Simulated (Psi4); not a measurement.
Energy and gradient calculation, with input and output: CH5Al

CH5Al, SMILES [H][Al]([H])[CH3], computed with MOHLYP/aug-cc-pV(D+d)Z, RKS (Psi4 1.11).

The run did not end well. The geometry comes from this level: GFN2-xTB.

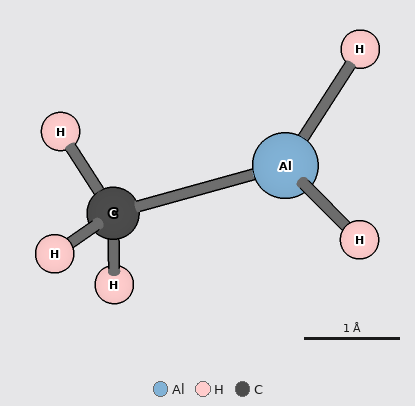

*The input geometry (ball-and-stick view, seen at a tilt). Sticks mark near contacts.*

Bond lengths as drawn: Al–C 1.98 Å, Al–H 1.55 Å and C–H 1.10 Å.

Input file (run.py):
```python
import psi4

psi4.set_memory(1600000000)
psi4.set_num_threads(1)
psi4.core.set_output_file('run.log', False)

with open('ch5al.xyz') as f:
    atoms = ''.join(f.readlines()[2:])
geom = psi4.geometry('0 1\n' + atoms + '')

psi4.set_options(dict(basis='aug-cc-pV(D+d)Z', reference='rks', scf_type='df', diis=False, diis_max_vecs=20, maxiter=100))

E = psi4.gradient("mohlyp", molecule=geom)
print('gradient / Eh bohr^-1')
print(E.np.round(6))
```

File ch5al.xyz:
```
7
CH5Al
Al     0.532240     0.925980    -0.002840
H      2.079610     1.030730     0.039470
H     -0.157080     2.315610    -0.032820
C     -0.456800    -0.794540    -0.002750
H     -0.578610    -1.223840    -1.005100
H     -1.469240    -0.690290     0.408830
H      0.049890    -1.563640     0.595200
```

Command:
```bash
python run.py
```

Log:
```
gradient() will perform analytic gradient computation.

   => Loading Basis Set <=

    Name: AUG-CC-PV(D+D)Z
    Role: ORBITAL
    Keyword: BASIS

         ---------------------------------------------------------
                                   SCF
                              RKS Reference
                        1 Threads,   1525 MiB Core
         ---------------------------------------------------------

  ==> Geometry <==

    Molecular point group: c1
    Full point group: C1

    Geometry (in Angstrom), charge = 0, multiplicity = 1:

       Center              X                  Y                   Z               Mass
    ------------   -----------------  -----------------  -----------------  -----------------
         AL           0.332264963576     0.578020080279    -0.000477384423    26.981538530000
         H            1.879634963576     0.682770080279     0.041832615577     1.007825032230
         H           -0.357055036424     1.967650080279    -0.030457384423     1.007825032230
         C           -0.656775036424    -1.142499919721    -0.000387384423    12.000000000000
         H           -0.778585036424    -1.571799919721    -1.002737384423     1.007825032230
         H           -1.669215036424    -1.038249919721     0.411192615577     1.007825032230
         H           -0.150085036424    -1.911599919721     0.597562615577     1.007825032230

  Running in c1 symmetry.

  Rotational constants: A =      2.60789  B =      0.34959  C =      0.32671 [cm^-1]
  Rotational constants: A =  78182.68065  B =  10480.46035  C =   9794.58322 [MHz]
  Nuclear repulsion =   50.267355864409339

  Charge       = 0
  Multiplicity = 1
  Electrons    = 24
  Nalpha       = 12
  Nbeta        = 12

  ==> Algorithm <==

  SCF Algorithm Type is DF.
  DIIS disabled.
  MOM disabled.
  Fractional occupation disabled.
  Guess Type is SAD.
  Energy threshold   = 1.00e-08
  Density threshold  = 1.00e-08
  Integral threshold = 1.00e-12

  ==> Primary Basis <==

  Basis Set: AUG-CC-PV(D+D)Z
    Blend: AUG-CC-PV(D+D)Z
    Number of shells: 46
    Number of basis functions: 100
    Number of Cartesian functions: 105
    Spherical Harmonics?: true
    Max angular momentum: 2

  ==> DFT Potential <==

   => LibXC <=

    Version 7.1.2

   => Composite Functional: MOHLYP <=

    MOHLYP GGA Exchange-Correlation Functional

    Deriv               =              1
    GGA                 =           TRUE
    Meta                =          FALSE

    Exchange Hybrid     =          FALSE
    MP2 Hybrid          =          FALSE

   => Exchange Functionals <=

    1.0000   Handy & Cohen OPTX 01

   => Correlation Functionals <=

    0.5000   Vosko, Wilk & Nusair (VWN5)
    0.5000   Lee, Yang & Parr

   => LibXC Density Thresholds  <==

    XC_GGA_XC_MOHLYP:  1.00E-15

   => Molecular Quadrature <=

    Radial Scheme          =       TREUTLER
    Pruning Scheme         =           NONE
    Nuclear Scheme         =       TREUTLER

    Blocking Scheme        =         OCTREE
    BS radius alpha        =              1
    Pruning alpha          =              1
    Radial Points          =             75
    Spherical Points       =            302
    Total Points           =         153850
    Total Blocks           =           1193
    Max Points             =            256
    Max Functions          =            100
    Weights Tolerance      =       1.00E-15

   => Loading Basis Set <=

    Name: (AUG-CC-PV(D+D)Z AUX)
    Role: JKFIT
    Keyword: DF_BASIS_SCF

  ==> Integral Setup <==

  DFHelper Memory: AOs need 0.031 GiB; user supplied 0.690 GiB.
  SCF_SUBTYPE=INCORE selected. In-core MEM_DF algorithm will be used.
  Using in-core AOs.

  ==> MemDFJK: Density-Fitted J/K Matrices <==

    J tasked:                   Yes
    K tasked:                    No
    wK tasked:                   No
    Memory [MiB]:               706
    Algorithm:                 Core
    Schwarz Cutoff:           1E-12
    Mask sparsity (%):       0.0000
    Fitting Condition:        1E-10

   => Auxiliary Basis Set <=

  Basis Set: (AUG-CC-PV(D+D)Z AUX)
    Blend: AUG-CC-PVDZ-JKFIT
    Number of shells: 128
    Number of basis functions: 374
    Number of Cartesian functions: 426
    Spherical Harmonics?: true
    Max angular momentum: 3

  Cached 100.0% of DFT collocation blocks in 0.427 [GiB].

  Minimum eigenvalue in the overlap matrix is 6.4941363644E-04.
  Reciprocal condition number of the overlap matrix is 6.7623930008E-05.
    Using symmetric orthogonalization.

  ==> Pre-Iterations <==

  SCF Guess: Superposition of Atomic Densities via on-the-fly atomic UHF (no occupation information).

   -------------------------
    Irrep   Nso     Nmo
   -------------------------
     A        100     100
   -------------------------
    Total     100     100
   -------------------------

  ==> Iterations <==

                           Total Energy        Delta E     RMS |[F,P]|

   @DF-RKS iter SAD:  -281.97843111304860   -2.81978e+02   0.00000e+00
   @DF-RKS iter   1:  -282.19772778531495   -2.19297e-01   8.62543e-03 ADIIS
   @DF-RKS iter   2:  -281.43157455905884    7.66153e-01   1.21655e-02 ADIIS
   @DF-RKS iter   3:  -282.57393543514809   -1.14236e+00   2.73511e-03 ADIIS
   @DF-RKS iter   4:  -282.55531243837549    1.86230e-02   3.39224e-03 ADIIS
   @DF-RKS iter   5:  -282.61554890604111   -6.02365e-02   2.03609e-04 ADIIS
   @DF-RKS iter   6:  -282.61570710619674   -1.58200e-04   1.73836e-04 ADIIS
   @DF-RKS iter   7:  -282.61597916520208   -2.72059e-04   5.94099e-05
   @DF-RKS iter   8:  -282.61595059567469    2.85695e-05   9.35923e-05
   @DF-RKS iter   9:  -282.61585763343669    9.29622e-05   1.58111e-04 ADIIS
[... 81 lines of further cycles ...]
   @DF-RKS iter  91:  -282.61599912564571    1.08262e-07   5.30955e-06
   @DF-RKS iter  92:  -282.61599880004587    3.25600e-07   9.21038e-06
   @DF-RKS iter  93:  -282.61599782012945    9.79916e-07   1.59742e-05
   @DF-RKS iter  94:  -282.61599487453196    2.94560e-06   2.77101e-05
   @DF-RKS iter  95:  -282.61598600173994    8.87279e-06   4.80510e-05
   @DF-RKS iter  96:  -282.61595937118176    2.66306e-05   8.33730e-05
   @DF-RKS iter  97:  -282.61587894234890    8.04288e-05   1.44508e-04 ADIIS
   @DF-RKS iter  98:  -282.61599909831614   -1.20156e-04   5.74799e-06
   @DF-RKS iter  99:  -282.61599871785950    3.80457e-07   9.95937e-06
   @DF-RKS iter 100:  -282.61599757279993    1.14506e-06   1.72693e-05

PsiException: Could not converge SCF iterations in 100 iterations.

  Failed to converge.
```

Standard output:
```
Traceback (most recent call last):
  [frames left out]
psi4.driver.p4util.exceptions.SCFConvergenceError: Could not converge SCF iterations in 100 iterations.
```

Outcome:

- outcome: not converged
- hardware: 1 thread of Intel Xeon (Granite Rapids), 64 GiB of memory available, shared host
- wall time: 30 s
- peak memory: 0.69 GiB

Settings chosen away from the usual ones: diis set to false; diis_max_vecs set to 20. The run did not converge: “psi4.driver.p4util.exceptions.SCFConvergenceError: Could not converge SCF iterations in 100 iterations.” Its last values are not results.
